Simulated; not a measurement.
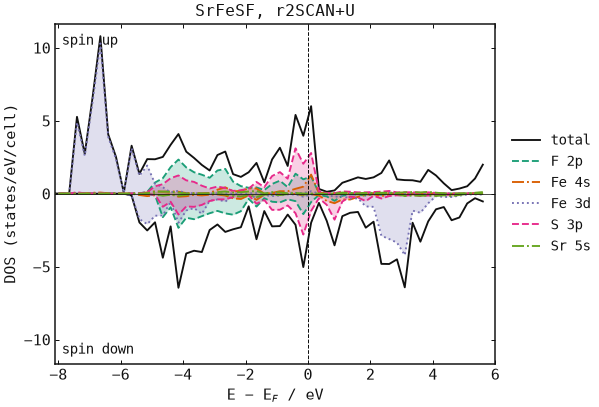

Density of states. Energies are counted from the Fermi level. The partial curves are projected on Löwdin-orthogonalised atomic shells; they sum to less than the total at higher energies, where shells without a projector contribute. Spin-down states are drawn negative.

System: SrFeSF, space group P4/nmm (No. 129), 8 atoms in the cell, a structure borrowed from another compound.

Level of theory: DFT with r2SCAN, PAW plane waves, Ueff = 5.34 eV on Fe d; intersite V = 1.6 eV between Fe d and F p, spin-polarised, 5×5×2 k mesh, 500 eV cutoff.

Metal or insulator, and how many states lie at the Fermi level?

Answer. It is a metal. The density of states at the Fermi level isn't well fixed here: it changes fast, and within 0.3 eV it runs from 2.4 to 9 per eV and cell.

What do the unequal spin channels mean for the moment?

Answer. The two spin channels differ: the cell has a net moment of 7.0 μB, with spin up in the majority.

Where is the centre of the Fe 3d band?

Answer. Over the range shown, the centre of the Fe 3d weight lies 3.4 eV below the Fermi level, and about 70 % of the shell is filled. The centres of the two spins are 6.1 eV apart (the exchange splitting).

This magnetic state lies 20 meV an atom above the lowest one found. The structure was built from a prototype or by substitution, so it need not be a known phase. The cell is at 19 GPa in this functional.

The run behind this (8 atoms in its input) needed 1.7 min on one thread (processor not recorded). The program was a development build.
